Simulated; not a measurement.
# Simulated STM of silicene, 2 layers, AA, part 2 of 3

Aim: Tersoff-Hamann images and vacuum spectra of silicene, 2 layers, AA.

Plane-wave DFT, LDA, built-in PAW (the session's first sound run).

So far. Step 2 (Relaxation): The lattice constant a goes from 3.870 to 3.702 Å.

## (3) Band densities for the images

This step: plane-wave DFT, LDA, built-in PAW; Tersoff-Hamann images.

In the Tersoff-Hamann model the current follows the density of the states between the Fermi level and the bias, at the tip's place. That density is a faint tail, so the mesh is dense, empty bands are added and converged tightly, and narrow windows give the spectrum.

The cell differs from the one that the last finished run ended in (c 38.800 → 20.613 Å).

input.yaml

```yaml
crystal:
  lattice:
    - [3.7020422261, 0.0, 0.0]
    - [-1.851021113, 3.2060626137, 0.0]
    - [0.0, 0.0, 20.6129412689]
  atoms:
    - { symbol: Si, position: [0.6666666667, 0.3333333333, 0.4123623062] }
    - { symbol: Si, position: [0.3333333333, 0.6666666667, 0.4594628112] }
    - { symbol: Si, position: [0.6666666667, 0.3333333333, 0.5405371888] }
    - { symbol: Si, position: [0.3333333333, 0.6666666667, 0.5876376938] }
kpoints:
  mp_grid: { grid: [18, 18, 1] }
hamiltonian:
  xc: lda
scf:
  occupations: { method: fermi_dirac, width: 0.05 }
  convergence: { dr2_threshold: 1.0e-09 }
  n_extra_bands: 10
efield:
  axis: 3
  dipole_correction: true
  ramp_position: 0.97
  ramp_width: 0.06
output:
  band_densities:
    - { e_range: [-1.2, 0] }
    - { e_range: [-2.0, 0] }
    - { e_range: [-2.8, 0] }
    - { e_range: [0, 1.2] }
    - { e_range: [0, 2.0] }
    - { e_range: [0, 2.8] }
    - { e_range: [-3.0, -2.8] }
    - { e_range: [-2.8, -2.6] }
    - { e_range: [-2.6, -2.4] }
    - { e_range: [-2.4, -2.2] }
    - { e_range: [-2.2, -2.0] }
    - { e_range: [-2.0, -1.8] }
    - { e_range: [-1.8, -1.6] }
    - { e_range: [-1.6, -1.4] }
    - { e_range: [-1.4, -1.2] }
    - { e_range: [-1.2, -1.0] }
    - { e_range: [-1.0, -0.8] }
    - { e_range: [-0.8, -0.6] }
    - { e_range: [-0.6, -0.4] }
    - { e_range: [-0.4, -0.2] }
    - { e_range: [-0.2, 0.0] }
    - { e_range: [0.0, 0.2] }
    - { e_range: [0.2, 0.4] }
    - { e_range: [0.4, 0.6] }
    - { e_range: [0.6, 0.8] }
    - { e_range: [0.8, 1.0] }
    - { e_range: [1.0, 1.2] }
    - { e_range: [1.2, 1.4] }
    - { e_range: [1.4, 1.6] }
    - { e_range: [1.6, 1.8] }
    - { e_range: [1.8, 2.0] }
    - { e_range: [2.0, 2.2] }
    - { e_range: [2.2, 2.4] }
    - { e_range: [2.4, 2.6] }
    - { e_range: [2.6, 2.8] }
    - { e_range: [2.8, 3.0] }
  band_residual_tolerance: 0.0001
  dos: { projected: true, e_range: [-5, 4] }
  write_potential: true
  write_density: true
  volumetric_format: npy
```

Launch:

```
> dft run input.yaml --threads 2 --pin off --max-ram 3072MiB --backend cpu --events-out ev --progress --plain --runs-dir out
```

Numbers of over 12 decimals in the logs are rounded to 6 here.

What it wrote:

```text
[...]
Crystal: 4 atoms, lattice volume = 244.655 Å³
Basis set: ecut = 420 eV, 4785 PW (Γ)
Bands: 18, of which v1, the nominal top of the filled ones, is band 8 counted from 1 (7 counted from 0)
Symmetry: 6 space group operations
k-points: 37 of 324 (time reversal used)
[...]
SCF iter   1: F=—  HF=-2432.404735 eV  |F-HF|=—  |Δ(HF+E_count)|=         —  Δρ=2.33e-3  dr2=2.29e-2  ethr=1.77e-3  p=0.000 e·Å  D=6.55e-15 V/Å  ΔV_dip=-0.00 eV  dr2_dipole=5.25e-8  V_vac-E_F(+/−)=4.63/4.63 eV  ⟨swp⟩=8.8  Hψ=5472  notcnv=0  defer=30
efield: sawtooth ramp at fractional position 0.9700 (set: `efield.ramp_position`, or a place that a band, a saddle search or an elastic batch's reference lends), width 0.0600; the density the first Hamiltonian is built on has a dipole p = 0.000 e·Å; the dipole correction subtracts the counter field D = 6.55e-15 V/Å, which shifts the + side's vacuum level by -0.00 eV against the − side's; the planar-averaged density in the ramp window peaks in size at 3.9e-6 e/Å³
[...]
SCF iter   2: F=—  HF=-2432.411711 eV  |F-HF|=—  |Δ(HF+E_count)|=   6.98e-3  Δρ=1.83e-3  dr2=4.75e-2  ethr=1.43e-4  p=0.000 e·Å  D=4.42e-5 V/Å  ΔV_dip=-0.00 eV  dr2_dipole=3.18e-7  V_vac-E_F(+/−)=5.01/5.01 eV  ⟨swp⟩=4.0  Hψ=1625  notcnv=0  defer=153
[...]
SCF iter   9: F=-2432.402229 eV  HF=-2432.402229 eV  |F-HF|=8.69e-11  |Δ(HF+E_count)|=  2.27e-12  Δρ=7.50e-8  dr2=8.75e-11  ethr=6.25e-12  p=0.000 e·Å  D=4.63e-7 V/Å  ΔV_dip=-0.00 eV  dr2_dipole=2.61e-11  V_vac-E_F(+/−)=4.82/4.82 eV  ⟨swp⟩=16.9  Hψ=4505  notcnv=0
SCF 1 converged in 9 iterations: F = -2432.402229 eV  dr2 = 8.75e-11
[...]
SCF converged after 9 iterations
Free energy (F): -2432.402229 eV
[...]
Internal energy: -2432.392461 eV  (E = F + TS)
E sigma→0 (E₀):  -2432.397345 eV
Entropy (-TS):   -0.009768 eV (-2.442 meV/atom)
Fermi energy:    -1.202030 eV
Dipole field:    D = -0.000006 V/Å  (p = -0.000008 e·Å, saw-weighted, corrected)
Work function:   Φ+ = 4.8196 eV   Φ− = 4.8195 eV
Levels:          The Fermi level and band energies are counted from a zero that moves with the ramp; work functions are not
[...]
--- Band table (eV; the first three rows and the last of 37) ---
  k-point 0: bands = [... 4 lower, -2.8482, -2.7043, -1.0741, -0.7233, -0.7233, 0.5045, 1.1064, 1.1064, ... 6 higher]
  k-point 1: bands = [... 4 lower, -2.9396, -2.6682, -1.1057, -0.8082, -0.6458, 0.6211, 1.0806, 1.2745, ... 6 higher]
  k-point 2: bands = [... 4 lower, -3.1724, -2.5724, -1.9094, -1.0264, -0.2025, 0.8021, 1.2785, 1.7367, ... 6 higher]
  k-point 36: bands = [... 4 lower, -6.9639, -4.6650, -3.3879, -3.3879, 0.4125, 1.1069, 1.1069, 4.1331, ... 6 higher]
--- Band densities, each state counted as filled ---
  window                                       electrons  max residual (eV)  cut levels
  e_range: [-1.2, 0]                            2.000000             9.1e-6           0
  e_range: [-2, 0]                              3.777778             9.1e-6           0
  e_range: [-2.8, 0]                            4.728395             9.1e-6           0
  e_range: [0, 1.2]                             1.351852             4.8e-5           0
  e_range: [0, 2]                               2.944444             4.8e-5           0
  e_range: [0, 2.8]                             5.759259             4.8e-5           0
  e_range: [-3, -2.8]                           0.259259             7.9e-6           0
  e_range: [-2.8, -2.6]                         0.296296             7.6e-6           0
  e_range: [-2.6, -2.4]                         0.296296             8.4e-6           0
  e_range: [-2.4, -2.2]                         0.222222             5.8e-6           0
  e_range: [-2.2, -2]                           0.135802             4.0e-6           0
  e_range: [-2, -1.8]                           0.370370             8.5e-6           0
  e_range: [-1.8, -1.6]                         0.401235             8.5e-6           0
  e_range: [-1.6, -1.4]                         0.413580             9.0e-6           0
  e_range: [-1.4, -1.2]                         0.592593             8.7e-6           0
  e_range: [-1.2, -1]                           0.500000             8.5e-6           0
  e_range: [-1, -0.8]                           0.851852             9.1e-6           0
  e_range: [-0.8, -0.6]                         0.222222             6.2e-6           0
  e_range: [-0.6, -0.4]                         0.148148             8.7e-6           0
  e_range: [-0.4, -0.2]                         0.129630             7.7e-6           0
  e_range: [-0.2, 0]                            0.148148             8.1e-6           0
  e_range: [0, 0.2]                             0.302469             3.3e-5           0
  e_range: [0.2, 0.4]                           0.185185             4.8e-5           0
  e_range: [0.4, 0.6]                           0.086420             3.4e-5           0
  e_range: [0.6, 0.8]                           0.259259             3.5e-5           0
  e_range: [0.8, 1]                             0.148148             3.5e-5           0
  e_range: [1, 1.2]                             0.370370             3.4e-5           0
  e_range: [1.2, 1.4]                           0.481481             3.0e-5           0
  e_range: [1.4, 1.6]                           0.685185             2.8e-5           0
  e_range: [1.6, 1.8]                           0.240741             3.2e-5           0
  e_range: [1.8, 2]                             0.185185             3.3e-5           0
  e_range: [2, 2.2]                             0.611111             3.2e-5           0
  e_range: [2.2, 2.4]                           0.518519             3.5e-5           0
  e_range: [2.4, 2.6]                           1.018519             3.4e-5           0
  e_range: [2.6, 2.8]                           0.666667             3.0e-5           0
  e_range: [2.8, 3]                             0.777778             3.2e-5           0
```

Run time: 23 s. Hardware: 2 threads of Arm Neoverse N1, shared host; peak memory 0.48 GiB; 43 s of CPU time.

In the SCF lines HF is the Harris–Foulkes energy and dr2 the Hartree energy of the density residual, in eV; the loop may stop once dr2 is under the threshold and the program's other checks hold. Hψ counts applications of the Hamiltonian.

This step gave:

| Property | Result |
| --- | --- |
| energy at zero smearing | -2432.3973 eV |
| work function, upper face | 4.820 eV |
| dipole along the normal | -7.78e-6 e·Å |
| decay constant at -1.2 V | 1.301 Å⁻¹ |
| decay constant at -2 V | 1.298 Å⁻¹ |
| decay constant at -2.8 V | 1.301 Å⁻¹ |
| decay constant at +1.2 V | 1.183 Å⁻¹ |
| decay constant at +2 V | 1.007 Å⁻¹ |
| decay constant at +2.8 V | 0.9012 Å⁻¹ |

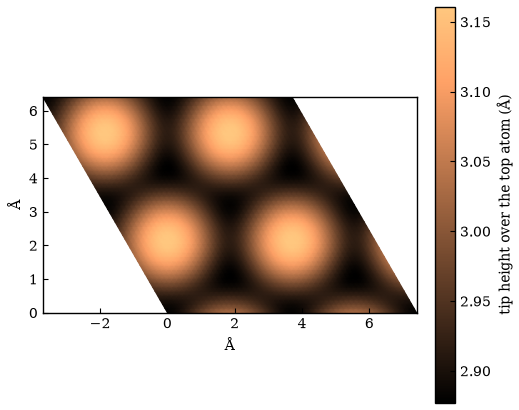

Tip height over the top atom over a1 and a2. Constant current at the density 2.252e-03 e/Å^3, sample bias +2.8 V. The cell is repeated, with its origin at the lower left corner.

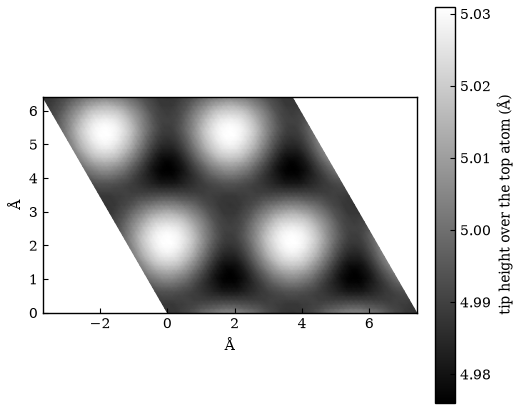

Tip height over the top atom over a1 and a2. Constant current at the density 6.146e-05 e/Å^3, sample bias +2.8 V. The cell is repeated, with its origin at the lower left corner.

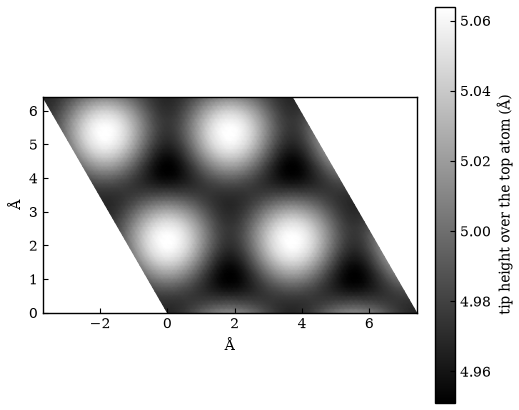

Tip height over the top atom over a1 and a2. Constant current at the density 1.447e-06 e/Å^3, sample bias -1.2 V. The cell is repeated, with its origin at the lower left corner.

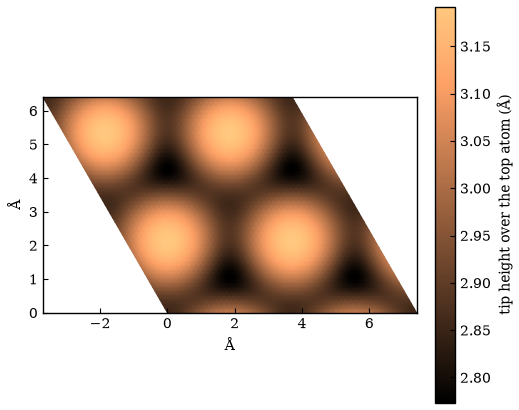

Tip height over the top atom over a1 and a2. Constant current at the density 4.050e-04 e/Å^3, sample bias -2 V. The cell is repeated, with its origin at the lower left corner.

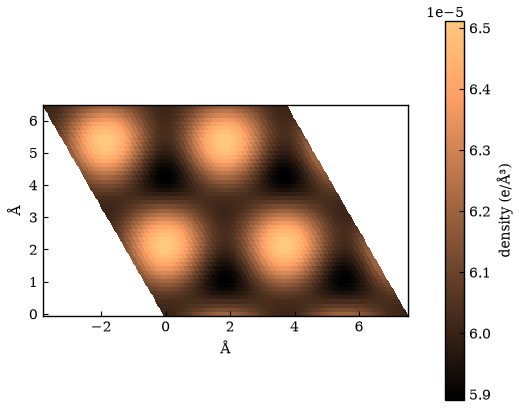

Density over a1 and a2. Constant height 5 Å over the top atom, sample bias +2.8 V. The cell is repeated, with its origin at the lower left corner.

Local density of states 4 A over the top atom against energy, zero at the Fermi level; values in e/(Å³ eV):

```csv
energy (eV),mean over the cell,over Si (atom 4)
-2.90,4.9e-7,8.9e-7
-2.30,5.6e-8,2.1e-9
-1.70,2.6e-6,5.6e-6
-0.90,6.3e-5,8.8e-5
-0.30,7.4e-7,1.4e-6
-0.10,5.7e-7,6.8e-7
0.30,1.3e-6,1.4e-6
0.90,5.8e-6,5.6e-6
1.70,3.1e-5,3.3e-5
2.30,2.6e-4,2.9e-4
2.90,3.2e-4,4.8e-4
```

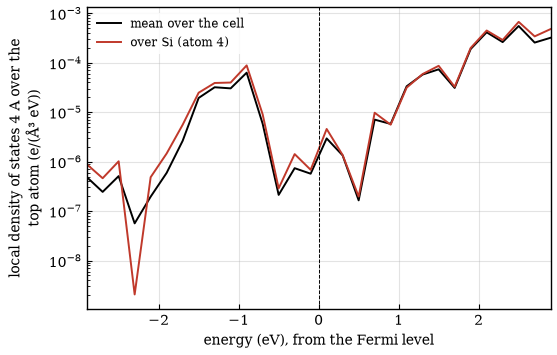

Local density of states 4 A over the top atom against energy.

States from -1.2 to 0 eV. Table of planar mean of the window's density by height over the top atom:

```csv
height over the top atom (Å),planar mean of the window's density (e/Å³)
1.50,0.00903
1.75,0.00528
2.00,0.00299
2.25,0.00166
2.50,9.1e-4
2.75,4.9e-4
3.00,2.6e-4
3.25,1.4e-4
3.50,7.3e-5
3.75,3.8e-5
4.00,2.0e-5
4.25,1.0e-5
4.50,5.4e-6
4.75,2.8e-6
5.00,1.4e-6
5.25,7.5e-7
5.50,3.8e-7
5.75,2.0e-7
6.00,1.0e-7
6.25,5.2e-8
6.50,2.7e-8
6.75,1.4e-8
```

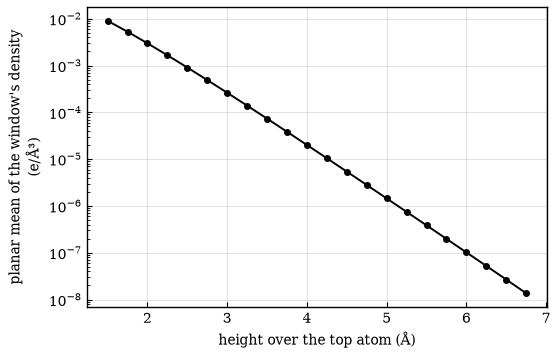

Planar mean of the window's density against height over the top atom.

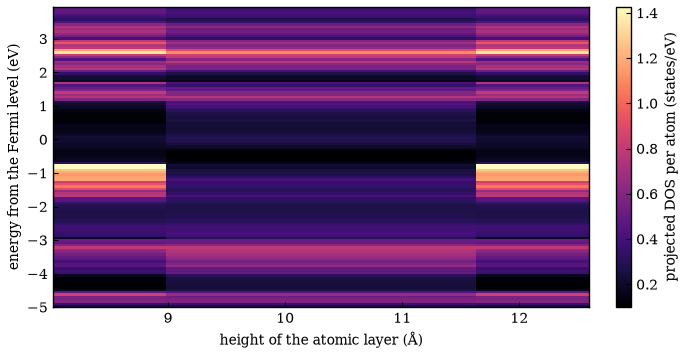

Projected DOS per atom over height of the atomic layer and energy from the Fermi level. Layers: Si Si Si Si from below.

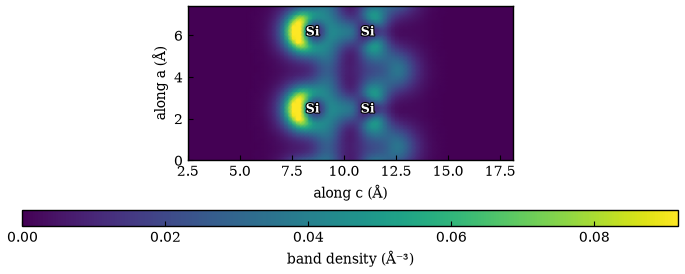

Band density in the ca plane at fractional y = 0.333, with atoms of Si within 0.2 Å of it. The far vacuum is left out of the map.

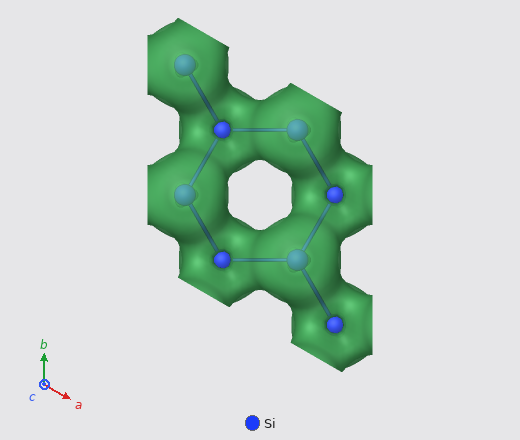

Surface of band density = 0.023 Å⁻³, which holds about 70 % of the integral of its size. 2×2×1 cells are drawn.

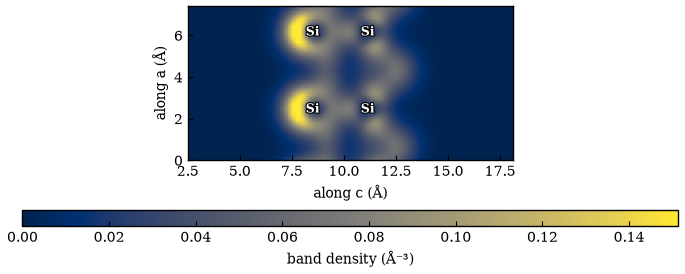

Band density in the ca plane at fractional y = 0.333, with atoms of Si within 0.2 Å of it. The far vacuum is left out of the map.

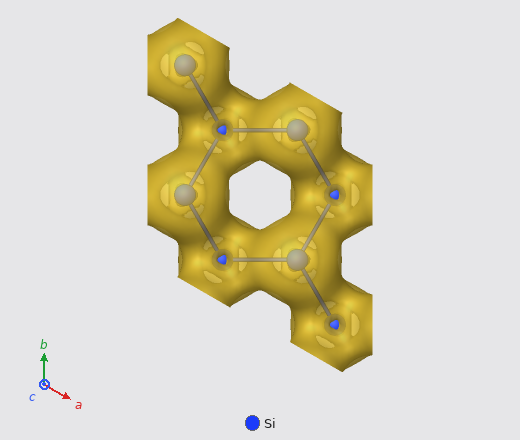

Surface of band density = 0.043 Å⁻³, which holds about 70 % of the integral of its size. 2×2×1 cells are drawn.

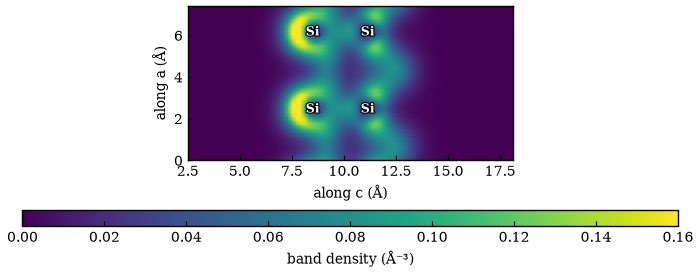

Band density in the ca plane at fractional y = 0.333, with atoms of Si within 0.2 Å of it. The far vacuum is left out of the map.

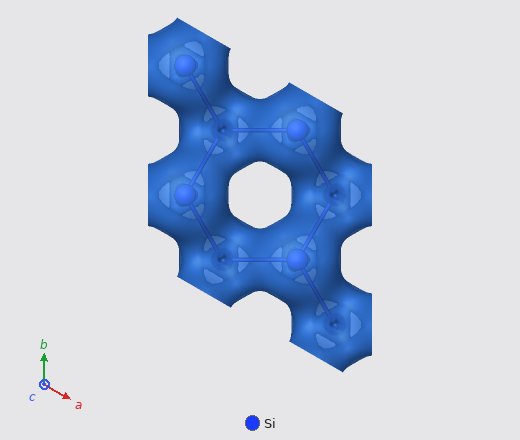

Surface of band density = 0.057 Å⁻³, which holds about 70 % of the integral of its size. 2×2×1 cells are drawn.

By hand: a state at energy E under a flat barrier decays with κ = 0.512 √(barrier in eV) Å⁻¹. For the window at +1.2 V the mean barrier is 4.82 − (+0.60) = 4.22 eV, so κ = 1.05 Å⁻¹ for states at the zone centre; the fit gives 1.18 Å⁻¹. It is larger, as for states with momentum along the surface, which decay faster.

Over the biases and setpoints the corrugation runs from 0.053 to 0.44 Å.

## (4) Another functional: hamiltonian.xc = "pbe"

This step: plane-wave DFT, PBE, built-in PAW; Tersoff-Hamann images, but for the change named below.

The geometry is kept and the functional is PBE; other changes against the main runs: but for the change named below files.

input.yaml, the sections that differ from step 3:

```yaml
hamiltonian:
  xc: pbe
output:
  band_densities: [{ e_range: [-2.0, 0] }, { e_range: [0, 2.0] }]
  write_potential: true
  write_density: true
  volumetric_format: npy
# crystal, kpoints, scf, efield: as in step 3
```

What it wrote:

```text
[...]
Crystal: 4 atoms, lattice volume = 244.655 Å³
Basis set: ecut = 420 eV, 4785 PW (Γ)
Bands: 18, of which v1, the nominal top of the filled ones, is band 8 counted from 1 (7 counted from 0)
Symmetry: 6 space group operations
k-points: 37 of 324 (time reversal used)
[...]
SCF iter   1: F=—  HF=-2541.145767 eV  |F-HF|=—  |Δ(HF+E_count)|=         —  Δρ=1.81e-3  dr2=3.64e-2  ethr=1.77e-3  p=0.000 e·Å  D=6.55e-15 V/Å  ΔV_dip=-0.00 eV  dr2_dipole=4.20e-8  V_vac-E_F(+/−)=4.40/4.40 eV  ⟨swp⟩=8.6  Hψ=5428  notcnv=0  defer=24
[...]
SCF iter  10: F=-2541.143191 eV  HF=-2541.143191 eV  |F-HF|=5.95e-10  |Δ(HF+E_count)|=   1.16e-9  Δρ=2.78e-7  dr2=7.12e-10  ethr=6.25e-12  p=-0.000 e·Å  D=-4.17e-7 V/Å  ΔV_dip=0.00 eV  dr2_dipole=1.46e-11  V_vac-E_F(+/−)=4.61/4.61 eV  ⟨swp⟩=10.9  Hψ=3705  notcnv=0
SCF 1 converged in 10 iterations: F = -2541.143191 eV  dr2 = 7.12e-10
[...]
SCF converged after 10 iterations
Free energy (F): -2541.143191 eV
[...]
Internal energy: -2541.134009 eV  (E = F + TS)
E sigma→0 (E₀):  -2541.138600 eV
Entropy (-TS):   -0.009182 eV (-2.295 meV/atom)
Fermi energy:    -0.994843 eV
Dipole field:    D = 0.000004 V/Å  (p = 0.000006 e·Å, saw-weighted, corrected)
Work function:   Φ+ = 4.6143 eV   Φ− = 4.6143 eV
[...]
--- Band table (eV; the first three rows and the last of 37) ---
  k-point 0: bands = [... 4 lower, -2.6941, -2.5036, -0.8179, -0.5511, -0.5511, 0.7062, 1.2854, 1.2854, ... 6 higher]
  k-point 1: bands = [... 4 lower, -2.7856, -2.4696, -0.9296, -0.6363, -0.4015, 0.8238, 1.2662, 1.4541, ... 6 higher]
  k-point 2: bands = [... 4 lower, -3.0189, -2.3758, -1.7300, -0.8555, 0.0264, 1.0079, 1.4863, 1.9183, ... 6 higher]
  k-point 36: bands = [... 4 lower, -6.7966, -4.4868, -3.2273, -3.2273, 0.6282, 1.3150, 1.3150, 4.4200, ... 6 higher]
--- Band densities, each state counted as filled ---
  window                                       electrons  max residual (eV)  cut levels
  e_range: [-2, 0]                              3.740741             8.9e-6           0
  e_range: [0, 2]                               2.944444             4.7e-4           0
```

Wall time 20 s (2 threads); peak memory 0.49 GiB.

Numbers from this step:

| Quantity | Value |
| --- | --- |
| energy at zero smearing | -2541.1386 eV |
| work function, upper face | 4.614 eV |
| dipole along the normal | 5.72e-6 e·Å |
| decay constant at -2 V | 1.272 Å⁻¹ |
| decay constant at +2 V | 0.9645 Å⁻¹ |

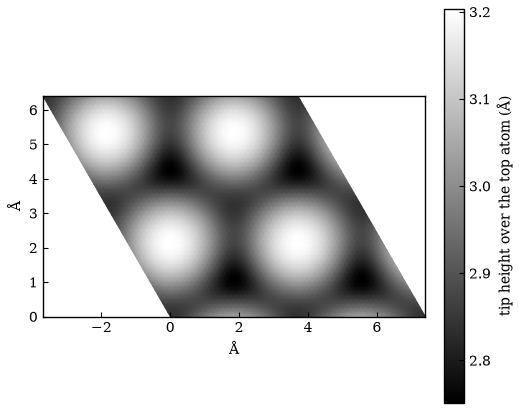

Tip height over the top atom over a1 and a2. Constant current at the density 4.051e-04 e/Å^3, sample bias -2 V. The cell is repeated, with its origin at the lower left corner.

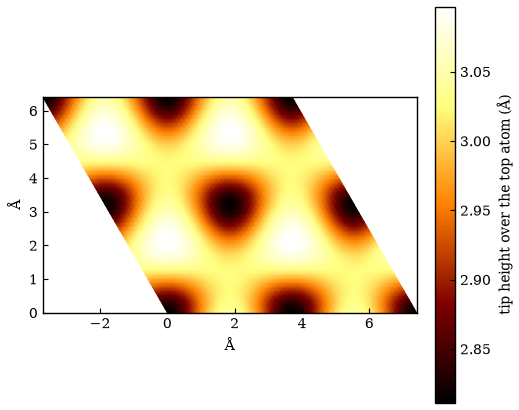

Tip height over the top atom over a1 and a2. Constant current at the density 6.266e-04 e/Å^3, sample bias +2 V. The cell is repeated, with its origin at the lower left corner.

The work function comes to 4.61 eV, -0.21 eV from the first level.

(Part 2 of 3 ends here.)

[Logs are printed without paths, hosts, clocks, repeated set-up lines and the standing remarks that a program may print on its own settings, such as how far it seeks lower states.]

[Hosts, paths, dates, database ids (printed as entryN), source tags and the programs' standing remarks are cut or masked in the printed files.]
